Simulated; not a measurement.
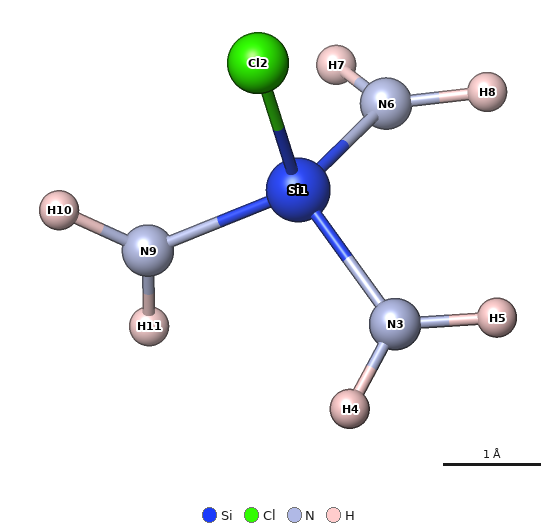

**Figure 1.** The structure as given in the input (ball-and-stick view, seen at a tilt; atoms are numbered from 1 in the order of the input). Bond lengths as drawn: Cl–Si 2.13 Å, H–N 1.06 Å and N–Si 1.82 Å.

# Geometry relaxation, with input and output: SiN3H6Cl (part 1 of 2)

System: SiN3H6Cl.
Method: RKS r2SCAN/STO-3G.

It belongs to a series of runs on one base structure; here: start relaxed. Figures and captions count atoms from 1; the log counts them from 0 in places.

## Input file
```yaml
crystal:
  periodic: [false, false, false]
  atoms:
    - { symbol: Si, position_ang: [0.0, 0.0, 0.0] }
    - { symbol: Cl, position_ang: [0.0, 0.0, 2.13] }
    - { symbol: "N", position_ang: [1.7163, 0.0, -0.6061] }
    - { symbol: H, position_ang: [2.2145, -0.918, -0.7868] }
    - { symbol: H, position_ang: [2.2175, 0.918, -0.7783] }
    - { symbol: "N", position_ang: [-0.8572, 1.4851, -0.6061] }
    - { symbol: H, position_ang: [-1.8773, 1.43, -0.8888] }
    - { symbol: H, position_ang: [-0.3367, 2.4058, -0.6766] }
    - { symbol: "N", position_ang: [-0.8572, -1.4851, -0.6061] }
    - { symbol: H, position_ang: [-1.3922, -2.1014, 0.0704] }
    - { symbol: H, position_ang: [-0.8219, -1.7344, -1.6357] }
basis:
  gaussian: { orbitals: STO-3G }
hamiltonian:
  xc: r2scan
relax:
  f_tol: 0.02
  max_steps: 40
output:
  orbitals: {}
```

Machine: 1 thread of Arm Neoverse V2, 24 GiB of memory available, shared host.

Launched with:
```bash
dft run input.yaml --threads 1 --pin off --max-ram 2048MiB --backend cpu --events-out ev --progress --plain --runs-dir out
```

## What the program printed
```
The last accepted step is kept in [file] (removed where the run ends without a failure and the disk answers)
Engine: dft, aarch64-unknown-linux-gnu
Functional definition: r2SCAN
  parameter k0 = 0.174
  parameter k1 = 0.065
  parameter a1 = 4.9479
  exchange = r2scan_x(k0 = k0, k1 = k1, a1 = a1)
  correlation = r2scan_c
531 factors; integrals over basis functions are off by at most 1.1e-5 eV
mean field evaluation 1: about -24675.0390 eV, gradient 3.8e1 eV
mean field evaluation 2: about -24672.7398 eV, gradient 4.7e1 eV
mean field evaluation 4: about -24679.6595 eV, gradient 1.6e0 eV
mean field evaluation 8: about -24679.5917 eV, gradient 1.1e-1 eV
mean field -24679.59171418 eV, -906.9582670679 hartree, gradient 4.0e-5 eV, S^2 0.000000; 0 other end points of the search recorded, 0 dependent functions left out
the calculation of the forces begins
reference -24679.59172102 eV, -906.9582673194 hartree; 29, 29 occupied and 10, 10 virtual orbitals, 531 factors
relax step   1: F+E_penalty+E_count = -24679.59171418 eV  Δ(F+E_penalty+E_count) = +0.000e0 eV  max|allowed force component| = 3.516e0 eV/Å  Δτ_max = 0.0000 Å  (22 SCF iters, accepted)
these checks for a lower state are left out or cut short: starts, cluster_reference, orbital_swaps, neighbouring_geometries, increment
531 factors; integrals over basis functions are off by at most 9.9e-6 eV
mean field evaluation 16: about -24680.5028 eV, gradient 8.1e-1 eV
mean field -24680.43977391 eV, -906.9894326884 hartree, gradient 1.3e-5 eV, S^2 0.000000; 0 other end points of the search recorded, 0 dependent functions left out
[... from here on the field's lines of each further geometry are left out, up to the last ...]
relax step   2: F+E_penalty+E_count = -24680.43977391 eV  Δ(F+E_penalty+E_count) = -8.481e-1 eV  max|allowed force component| = 1.484e0 eV/Å  Δτ_max = 0.1915 Å  (27 SCF iters, accepted)
relax step   3: F+E_penalty+E_count = -24680.64567730 eV  Δ(F+E_penalty+E_count) = -2.059e-1 eV  max|allowed force component| = 1.738e0 eV/Å  Δτ_max = 0.1883 Å  (29 SCF iters, accepted)
relax step   4: F+E_penalty+E_count = -24680.72555145 eV  Δ(F+E_penalty+E_count) = -7.987e-2 eV  max|allowed force component| = 3.690e-1 eV/Å  Δτ_max = 0.1112 Å  (22 SCF iters, accepted)
relax step   5: F+E_penalty+E_count = -24680.75789891 eV  Δ(F+E_penalty+E_count) = -3.235e-2 eV  max|allowed force component| = 2.335e-1 eV/Å  Δτ_max = 0.1794 Å  (30 SCF iters, accepted)
relax step   6: F+E_penalty+E_count = -24680.75526756 eV  Δ(F+E_penalty+E_count) = +2.631e-3 eV  max|allowed force component| = 1.226e0 eV/Å  Δτ_max = 0.1322 Å  (24 SCF iters, rejected (line search))
relax step   7: F+E_penalty+E_count = -24680.77986591 eV  Δ(F+E_penalty+E_count) = -2.197e-2 eV  max|allowed force component| = 2.375e-1 eV/Å  Δτ_max = 0.0660 Å  (24 SCF iters, accepted)
relax step   8: F+E_penalty+E_count = -24680.78684639 eV  Δ(F+E_penalty+E_count) = -6.980e-3 eV  max|allowed force component| = 2.034e-1 eV/Å  Δτ_max = 0.0615 Å  (23 SCF iters, accepted)
relax step   9: F+E_penalty+E_count = -24680.78997226 eV  Δ(F+E_penalty+E_count) = -3.126e-3 eV  max|allowed force component| = 8.898e-2 eV/Å  Δτ_max = 0.0252 Å  (25 SCF iters, accepted)
relax step  10: F+E_penalty+E_count = -24680.79204149 eV  Δ(F+E_penalty+E_count) = -2.069e-3 eV  max|allowed force component| = 8.701e-2 eV/Å  Δτ_max = 0.0398 Å  (24 SCF iters, accepted)
relax step  11: F+E_penalty+E_count = -24680.79859010 eV  Δ(F+E_penalty+E_count) = -6.549e-3 eV  max|allowed force component| = 1.338e-1 eV/Å  Δτ_max = 0.1455 Å  (23 SCF iters, accepted)
relax step  12: F+E_penalty+E_count = -24680.77243337 eV  Δ(F+E_penalty+E_count) = +2.616e-2 eV  max|allowed force component| = 1.054e0 eV/Å  Δτ_max = 0.1977 Å  (23 SCF iters, rejected (line search))
relax step  13: F+E_penalty+E_count = -24680.80386662 eV  Δ(F+E_penalty+E_count) = -5.277e-3 eV  max|allowed force component| = 6.472e-2 eV/Å  Δτ_max = 0.0986 Å  (24 SCF iters, accepted)
relax step  14: F+E_penalty+E_count = -24680.80606924 eV  Δ(F+E_penalty+E_count) = -2.203e-3 eV  max|allowed force component| = 3.214e-1 eV/Å  Δτ_max = 0.0979 Å  (24 SCF iters, accepted)
relax step  15: F+E_penalty+E_count = -24680.81357695 eV  Δ(F+E_penalty+E_count) = -7.508e-3 eV  max|allowed force component| = 7.540e-2 eV/Å  Δτ_max = 0.1500 Å  (23 SCF iters, accepted)
relax step  16: F+E_penalty+E_count = -24680.80834170 eV  Δ(F+E_penalty+E_count) = +5.235e-3 eV  max|allowed force component| = 3.788e-1 eV/Å  Δτ_max = 0.0418 Å  (24 SCF iters, rejected (line search))
relax step  17: F+E_penalty+E_count = -24680.81494413 eV  Δ(F+E_penalty+E_count) = -1.367e-3 eV  max|allowed force component| = 1.290e-2 eV/Å  Δτ_max = 0.0205 Å  (23 SCF iters, accepted)
relax step  18: F+E_penalty+E_count = -24680.81381723 eV  Δ(F+E_penalty+E_count) = +1.127e-3 eV  max|allowed force component| = 2.526e-1 eV/Å  Δτ_max = 0.0976 Å  (22 SCF iters, rejected (line search))
relax step  19: F+E_penalty+E_count = -24680.81585468 eV  Δ(F+E_penalty+E_count) = -9.105e-4 eV  max|allowed force component| = 3.835e-2 eV/Å  Δτ_max = 0.0473 Å  (23 SCF iters, accepted)
relax step  20: F+E_penalty+E_count = -24680.81508512 eV  Δ(F+E_penalty+E_count) = +7.696e-4 eV  max|allowed force component| = 1.456e-1 eV/Å  Δτ_max = 0.0500 Å  (24 SCF iters, rejected (line search))
the calculation of the forces begins
reference -24680.81611502 eV, -907.0032629688 hartree; 29, 29 occupied and 10, 10 virtual orbitals, 533 factors
relax step  21: F+E_penalty+E_count = -24680.81610866 eV  Δ(F+E_penalty+E_count) = -2.540e-4 eV  max|allowed force component| = 7.927e-3 eV/Å  Δτ_max = 0.0250 Å  (23 SCF iters, accepted)
533 factors; integrals over basis functions are off by at most 2.7e-5 eV
mean field evaluation 160: about -24676.6996 eV, gradient 3.5e1 eV
```

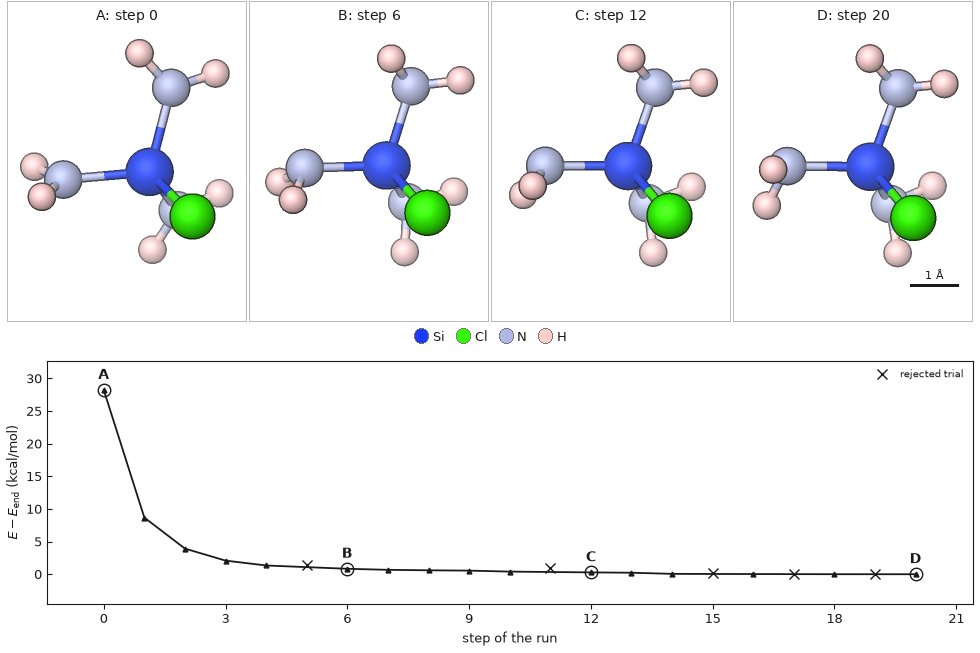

**Figure 2.** Frames of the relaxation (ball-and-stick view, seen at a tilt) above the curves, on which the letters mark them (the first geometry is step 0 here and step 1 in the log).

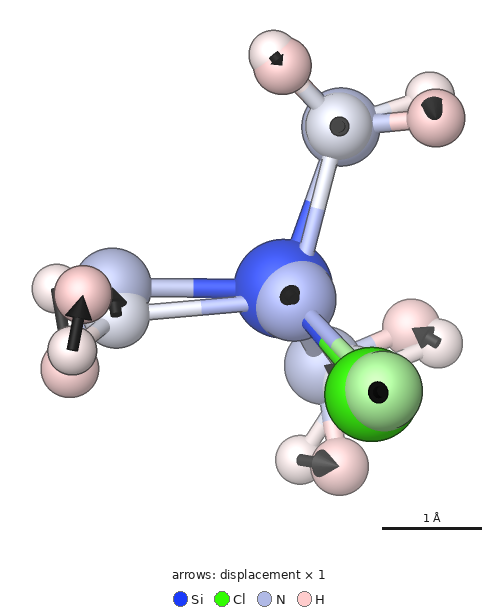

**Figure 3.** Start (faint) and end (solid) with the displacements as black arrows, at true length (ball-and-stick view, seen at a tilt). The two geometries are laid on each other by the best rigid fit. Over 20 geometry steps the energy falls by 28.2 kcal/mol. Largest force component: 3.5 eV/Å at the start, 0.0079 eV/Å at the end. The line search rejected the trial steps at points 5, 11, 15, 17, 19 (counted from 0) and went back. The largest move after the best rigid fit is that of H11, 0.85 Å. By element the largest moves are H 0.85 Å, N 0.37 Å, Cl 0.26 Å, Si 0.26 Å. Among the contacts that change: Si1–N3 1.820 → 1.746 Å, Si1–Cl2 2.130 → 2.173 Å, N3–H4 1.060 → 1.046 Å. Among the angles that change: H4–N3–H5 120.0° → 105.3°, Si1–N3–H5 120.0° → 111.2°, Si1–N9–H10 120.0° → 112.5°. (Atoms are counted from 1 in the order of the input.)

```
mean field -24680.81610866 eV, -907.0032627353 hartree, gradient 1.2e-5 eV, S^2 0.000000; 1 other end points of the search recorded, 0 dependent functions left out
the calculation of the forces begins
reference -24680.81611502 eV, -907.0032629688 hartree; 29, 29 occupied and 10, 10 virtual orbitals, 533 factors
Total energy: -24680.81611502 eV, -907.0032629688 hartree
Atom 0 at     0.006233    -0.005506    -0.259597 Å, force    -0.000368    -0.000332    -0.003004 eV/Å
Atom 1 at     0.136179    -0.102644     1.907693 Å, force     0.001294     0.000568    -0.000684 eV/Å
Atom 2 at     1.601074    -0.125132    -0.958994 Å, force     0.001033    -0.007927    -0.005782 eV/Å
Atom 3 at     2.263195    -0.676021    -0.365054 Å, force     0.004028     0.002079     0.003459 eV/Å
Atom 4 at     2.041766     0.818078    -1.060855 Å, force     0.000653     0.002023     0.002402 eV/Å
Atom 5 at    -0.713513     1.509207    -0.745698 Å, force    -0.002337     0.005301     0.000110 eV/Å
Atom 6 at    -1.756172     1.433476    -0.790002 Å, force     0.001406    -0.000407    -0.000011 eV/Å
Atom 7 at    -0.523628     2.282108    -0.066099 Å, force    -0.002981    -0.000358     0.002030 eV/Å
Atom 8 at    -0.978458    -1.322998    -0.849059 Å, force    -0.002241    -0.005855     0.005274 eV/Å
Atom 9 at    -1.679889    -1.645969    -0.142223 Å, force     0.002365     0.002069    -0.004848 eV/Å
Atom 10 at    -0.390988    -2.164600    -1.054211 Å, force    -0.002851     0.002839     0.001053 eV/Å
Dipole moment:     0.008404     0.004260    -0.061583 e Å
```

## Trajectory as extended XYZ (Å, eV, eV/Å), 21 frames, from step=1 to step=21
```
11
Properties=species:S:1:pos:R:3:forces:R:3 step=1 energy=-24679.59171
Si    0.0000    0.0000    0.0000    0.0200  -0.0671  -3.5161
Cl    0.0000    0.0000    2.1300   -0.1551  -0.2168   0.1111
N     1.7163    0.0000   -0.6061   -2.3948   0.2150   0.5763
H     2.2145   -0.9180   -0.7868   -0.2953   1.5745   0.2281
H     2.2175    0.9180   -0.7783   -0.2019  -1.5850   0.1360
N    -0.8572    1.4851   -0.6061    1.4286  -1.8686   0.6324
H    -1.8773    1.4300   -0.8888    1.4687   0.5490   0.3839
H    -0.3367    2.4058   -0.6766   -1.2528  -0.9879  -0.0236
N    -0.8572   -1.4851   -0.6061    1.0067   1.8171   1.2627
H    -1.3922   -2.1014    0.0704    0.6534   0.5478  -1.3852
H    -0.8219   -1.7344   -1.6357   -0.2774   0.0219   1.5943
11
Properties=species:S:1:pos:R:3:forces:R:3 step=2 energy=-24680.43977
Si   -0.0007    0.0050   -0.1524   -0.3458  -0.5065  -0.7487
Cl   -0.0751   -0.0990    1.9843    0.0052   0.0112   0.3544
N     1.6425    0.0212   -0.7413    0.1444  -0.6878  -0.0606
H     2.2494   -0.8548   -0.6595   -0.8984   1.3964   0.1138
H     2.2305    0.8921   -0.7336   -0.4610  -0.6990   0.1266
N    -0.7864    1.4573   -0.7209    0.1047   0.1248  -0.1143
H    -1.8382    1.5013   -0.7957    1.0803  -0.0207   0.3174
H    -0.3691    2.4200   -0.5742   -0.5371  -1.1346  -0.0394
N    -0.8548   -1.4669   -0.5699    0.8984   1.4840  -0.2071
H    -1.3305   -2.0622    0.1255    0.1556   0.1186  -0.2250
H    -0.8619   -1.8139   -1.5464   -0.1463  -0.0864   0.4830
11
Properties=species:S:1:pos:R:3:forces:R:3 step=3 energy=-24680.64568
Si   -0.0059    0.0014   -0.1670   -0.2673  -0.3448   0.5135
Cl   -0.0739   -0.0879    1.9958    0.0122   0.0174  -0.1035
N     1.5627   -0.0003   -0.8249    1.6172  -1.2125   0.0487
H     2.1942   -0.7874   -0.4926   -0.6722   0.6547  -0.3084
H     2.1412    0.8535   -0.7710   -0.0013   0.4742   0.0352
N    -0.7413    1.3964   -0.8074   -1.7380   0.6775  -0.2325
H    -1.7829    1.4912   -0.6357    0.8940  -0.2310  -0.1221
H    -0.3438    2.3259   -0.6020    0.3870   0.2966   0.1266
N    -0.8331   -1.4023   -0.6025   -0.1569  -0.1079   0.0951
H    -1.2727   -2.0226    0.0830   -0.0636  -0.1335   0.0348
H    -0.8387   -1.7678   -1.5598   -0.0112  -0.0908  -0.0874
11
Properties=species:S:1:pos:R:3:forces:R:3 step=4 energy=-24680.72555
Si   -0.0324   -0.0223   -0.1912    0.0504   0.3690  -0.2647
Cl   -0.0782   -0.0036    1.9480   -0.0177  -0.1604   0.3242
N     1.5709   -0.0426   -0.8415    0.0712  -0.0963  -0.1346
H     2.1993   -0.7507   -0.4107    0.0967  -0.0395   0.0342
H     2.0752    0.8657   -0.8053    0.0646   0.1102   0.0457
N    -0.7595    1.4208   -0.8195   -0.0760  -0.1445  -0.2494
H    -1.7545    1.5385   -0.5392   -0.0635   0.0459   0.0277
H    -0.2746    2.3064   -0.5773    0.0750   0.1553   0.1089
N    -0.9131   -1.4011   -0.6347   -0.2726  -0.1995   0.1233
H    -1.2289   -2.0947    0.0559    0.0084  -0.0084   0.0485
H    -0.7984   -1.8164   -1.5686    0.0635  -0.0317  -0.0638
11
Properties=species:S:1:pos:R:3:forces:R:3 step=5 energy=-24680.75790
Si   -0.0374    0.0054   -0.2080   -0.1255   0.0383  -0.0027
Cl   -0.0429   -0.0170    1.9485   -0.0031  -0.0264   0.0774
N     1.5585   -0.0693   -0.8884    0.1428   0.0604  -0.0789
H     2.1691   -0.8095   -0.4765   -0.0222   0.0034   0.0795
H     2.0821    0.8257   -0.7715    0.1071   0.0329  -0.0623
N    -0.7546    1.4606   -0.8390    0.0706  -0.1092  -0.0581
H    -1.7774    1.5102   -0.6368   -0.0210   0.0385   0.0460
H    -0.3386    2.3310   -0.4443   -0.0180   0.1643   0.0550
N    -0.9866   -1.3567   -0.6586   -0.1187   0.2335  -0.1763
H    -1.2291   -2.0263    0.0897    0.0441  -0.2130   0.0132
H    -0.6374   -1.8541   -1.4991   -0.0562  -0.2226   0.1071
11
Properties=species:S:1:pos:R:3:forces:R:3 step=6 energy=-24680.75527 accepted=F
Si   -0.0486    0.0150   -0.2356    0.1760   0.1049   0.2417
Cl   -0.0289   -0.0293    1.9323    0.0098   0.0205  -0.0551
N     1.5575   -0.0894   -0.9194    0.0727   0.0748   0.0478
H     2.1584   -0.8164   -0.4609   -0.0946   0.0816   0.0205
H     2.0855    0.8102   -0.8069   -0.0295  -0.1079  -0.0711
N    -0.7443    1.4981   -0.8449    0.1030   0.4017   0.2974
H    -1.7809    1.5134   -0.6747    0.1482   0.0373   0.0092
H    -0.3689    2.3521   -0.3405   -0.2535  -0.4430  -0.2745
N    -1.0492   -1.3374   -0.6923    0.4658  -0.7835  -1.2261
H    -1.2339   -1.9941    0.0986    0.0603  -0.0052   0.0802
H    -0.5408   -1.9223   -1.4399   -0.6582   0.6188   0.9299
11
Properties=species:S:1:pos:R:3:forces:R:3 step=7 energy=-24680.77987
Si   -0.0418    0.0139   -0.2274   -0.0217   0.0217   0.1022
Cl   -0.0435   -0.0575    1.9387    0.0136   0.0188  -0.0623
N     1.5606   -0.0866   -0.9008    0.1071   0.0787  -0.0345
H     2.1646   -0.8033   -0.4378   -0.0146   0.0125   0.0433
H     2.0866    0.8139   -0.8211    0.0229  -0.0224  -0.0442
N    -0.7476    1.4845   -0.8378    0.0098  -0.0270   0.0218
H    -1.7779    1.5091   -0.6567    0.0465   0.0451   0.0053
H    -0.3598    2.3485   -0.3939   -0.0415   0.0220   0.0089
N    -1.0346   -1.3385   -0.6908   -0.0975  -0.1127  -0.0445
H    -1.2059   -1.9922    0.1086    0.0640  -0.0095  -0.2337
H    -0.5951   -1.8917   -1.4650   -0.0885  -0.0271   0.2375
```

Cost: the r2SCAN/STO-3G relaxation behind this (11 atoms in its input) needed 77 s on one thread of Arm Neoverse V2. The machine was shared with other jobs. The program was a development build.
